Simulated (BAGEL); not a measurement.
**RI-MP2/def2-SVPD (density fitting with qzvpp-jkfit) run of [SiPH4]− (SMILES [SiH2-]P)**

Aim: the energy change on altering one bond length of [SiPH4]− at RI-MP2/def2-SVPD (density fitting with qzvpp-jkfit), from 2 runs. 

The results are computed with BAGEL 1.2.2.

1 further run of the same task is left out (set aside as unsound or not needed).

**1. The system as given**

[SiPH4]−: 6 atoms, total charge -1, spin state singlet. SMILES: `[SiH2-]P`. The coordinates come from a GFN2-xTB relaxation. This is one conformer, not always the lowest.

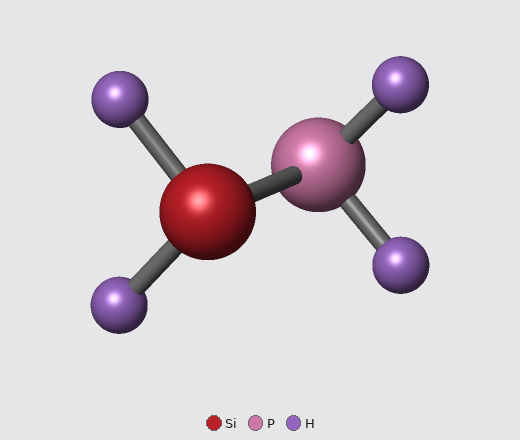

The structure, seen from a chosen angle (silicon red, phosphorus pink, hydrogen purple).

**2. A single-point energy at RI-MP2/def2-SVPD (density fitting with qzvpp-jkfit)**

File calc.json:

```json
{ "bagel" : [

{
  "title" : "molecule",
  "basis" : "def2-svpd.json",
  "df_basis" : "qzvpp-jkfit",
  "angstrom" : "true",
  "geometry" : [
    { "atom" : "Si", "xyz" : [       0.357650,      -1.019850,      -0.132620 ] },
    { "atom" : "P", "xyz" : [      -0.355230,       1.071380,       0.132600 ] },
    { "atom" : "H", "xyz" : [      -0.387090,      -1.600590,       1.036860 ] },
    { "atom" : "H", "xyz" : [      -0.642080,      -1.408110,      -1.185860 ] },
    { "atom" : "H", "xyz" : [       0.407400,       1.565440,      -0.899820 ] },
    { "atom" : "H", "xyz" : [       0.619350,       1.391730,       1.048840 ] }
  ]
},

{ "title" : "hf", "charge" : -1 },

{ "title" : "mp2", "charge" : -1, "ncore" : 10 }

]}
```

The basis set def2-SVPD is read from a file made from the Basis Set Exchange's data (not shown).

Started as:

```console
$ BAGEL_NUM_THREADS=1 BAGEL calc.json > calc.out
```

The log of the run:

```text
* using 1 threads per process

  ===============================================================
  ===============================================================

  *** Geometry ***

  { "atom" : "Si", "xyz" : [      0.675861,     -1.927237,     -0.250615 ] },
  { "atom" : "P", "xyz" : [     -0.671287,      2.024615,      0.250578 ] },
  { "atom" : "H", "xyz" : [     -0.731494,     -3.024677,      1.959381 ] },
  { "atom" : "H", "xyz" : [     -1.213355,     -2.660942,     -2.240951 ] },
  { "atom" : "H", "xyz" : [      0.769874,      2.958253,     -1.700413 ] },
  { "atom" : "H", "xyz" : [      1.170402,      2.629989,      1.982020 ] },

  Number of auxiliary basis functions:      328

  Since a DF basis is specified, we compute 2- and 3-index integrals:
    o Being stored without compression. Storage requirement is 0.017 GB

  Number of basis functions:       80
  Number of electrons      :       33

    * METHOD: MOLECULE                             0.09

  *** RHF ***

  === Nuclear Repulsion ===
    83.5745440871

      * DIIS with orbital gradients will be used.

  === RHF iteration (def2-svpd.json) ===
      0       -631.72098545          0.00859095           0.03
      1       -631.76316227          0.00312632           0.03
      2       -631.76866410          0.00109259           0.03
      3       -631.76972673          0.00026807           0.03
      4       -631.76982579          0.00007696           0.03
      5       -631.76983692          0.00002389           0.03
      6       -631.76983808          0.00000882           0.03
      7       -631.76983822          0.00000218           0.03
      8       -631.76983822          0.00000050           0.03
      9       -631.76983822          0.00000019           0.02
     10       -631.76983822          0.00000005           0.03
     11       -631.76983822          0.00000002           0.03
     12       -631.76983822          0.00000001           0.03
    * SCF iteration converged.

    * Permanent dipole moment:
           (    0.331325,    -1.160097,    -0.141086) a.u.

    * METHOD: HF                                   0.42

  *** RHF ***

  === Nuclear Repulsion ===
    83.5745440871

      * DIIS with orbital gradients will be used.

  === RHF iteration (def2-svpd.json) ===
      0       -631.76983822          0.00000000           0.02
    * SCF iteration converged.

    * Permanent dipole moment:
           (    0.331326,    -1.160097,    -0.141086) a.u.

  === DF-MP2 calculation ===

    * freezing 10 orbitals
    * 3-index integral transformation done
    * assembly done

      MP2 correlation energy:   -0.2530286739      0.01

      MP2 total energy:       -632.0228668973

    * METHOD: MP2                                  0.07

  ===============================================================
```

Run time: 0.7 s. Hardware: 1 thread of Arm Neoverse V1, shared host.

**3. The distorted shape**

File job.json:

```json
{ "bagel": [

{
  "title": "molecule",
  "basis": "def2-svpd.json",
  "df_basis": "qzvpp-jkfit",
  "angstrom": true,
  "geometry": [
    { "atom": "Si", "xyz": [       0.065287,      -1.115952,      -0.407482 ] },
    { "atom": "P", "xyz": [      -0.647593,       0.975278,      -0.142262 ] },
    { "atom": "H", "xyz": [      -0.679453,      -1.696692,       0.761998 ] },
    { "atom": "H", "xyz": [      -0.934443,      -1.504212,      -1.460722 ] },
    { "atom": "H", "xyz": [       0.115037,       1.469338,      -1.174682 ] },
    { "atom": "H", "xyz": [       0.619350,       1.391730,       1.048840 ] }
  ]
},

{ "title": "hf", "charge": -1 },

{ "title": "mp2", "charge": -1, "ncore": 10 }

]}
```

The basis set def2-SVPD is read from a file made from the Basis Set Exchange's data (not shown).

Started as:

```console
$ BAGEL_NUM_THREADS=1 BAGEL job.json > job.out
```

The log of the run:

```text
* using 1 threads per process

  ===============================================================
  ===============================================================

  *** Geometry ***

  { "atom" : "Si", "xyz" : [      0.123375,     -2.108844,     -0.770029 ] },
  { "atom" : "P", "xyz" : [     -1.223773,      1.843008,     -0.268836 ] },
  { "atom" : "H", "xyz" : [     -1.283980,     -3.206283,      1.439968 ] },
  { "atom" : "H", "xyz" : [     -1.765841,     -2.842549,     -2.760365 ] },
  { "atom" : "H", "xyz" : [      0.217388,      2.776646,     -2.219827 ] },
  { "atom" : "H", "xyz" : [      1.170402,      2.629989,      1.982020 ] },

  Number of auxiliary basis functions:      328

  Since a DF basis is specified, we compute 2- and 3-index integrals:
    o Being stored without compression. Storage requirement is 0.017 GB

  Number of basis functions:       80
  Number of electrons      :       33

    * METHOD: MOLECULE                             0.09

  *** RHF ***

  === Nuclear Repulsion ===
    81.9478856580

      * DIIS with orbital gradients will be used.

  === RHF iteration (def2-svpd.json) ===
      0       -631.69132660          0.00850187           0.03
      1       -631.73342520          0.00309577           0.02
      2       -631.73888123          0.00109500           0.02
      3       -631.73999463          0.00027049           0.02
      4       -631.74010496          0.00009516           0.02
      5       -631.74012317          0.00003597           0.02
      6       -631.74012592          0.00001503           0.02
      7       -631.74012634          0.00000443           0.02
      8       -631.74012637          0.00000130           0.02
      9       -631.74012637          0.00000057           0.02
     10       -631.74012637          0.00000020           0.02
     11       -631.74012637          0.00000007           0.02
     12       -631.74012637          0.00000003           0.02
     13       -631.74012637          0.00000002           0.02
     14       -631.74012637          0.00000001           0.02
    * SCF iteration converged.

    * Permanent dipole moment:
           (    0.517245,    -1.008293,     0.108715) a.u.

    * METHOD: HF                                   0.45

  *** RHF ***

  === Nuclear Repulsion ===
    81.9478856580

      * DIIS with orbital gradients will be used.

  === RHF iteration (def2-svpd.json) ===
      0       -631.74012637          0.00000000           0.02
    * SCF iteration converged.

    * Permanent dipole moment:
           (    0.517245,    -1.008293,     0.108715) a.u.

  === DF-MP2 calculation ===

    * freezing 10 orbitals
    * 3-index integral transformation done
    * assembly done

      MP2 correlation energy:   -0.2549641757      0.01

      MP2 total energy:       -631.9950905470

    * METHOD: MP2                                  0.06

  ===============================================================
```

It took 0.74 s on 1 thread of Arm Neoverse V1, shared host.

**4. What came out**

Level: RI-MP2/def2-SVPD (density fitting with qzvpp-jkfit), 10 core orbitals frozen.

| quantity | value |
| --- | --- |
| first shape: total energy | -632.02287 Eh |
| first shape: correlation energy (10 core orbitals frozen) | -253.0 mEh |
| distorted shape: total energy | -631.99509 Eh |
| distorted shape: correlation energy (10 core orbitals frozen) | -255.0 mEh |
| energy change with the P2–H6 bond stretched from 1.375 to 1.788 Å | 0.756 eV |

In words: With the P2–H6 bond stretched from 1.375 to 1.788 Å the energy rises by 0.76 eV (17.4 kcal/mol). The first shape isn't relaxed at this level, so the change isn't measured from a minimum.
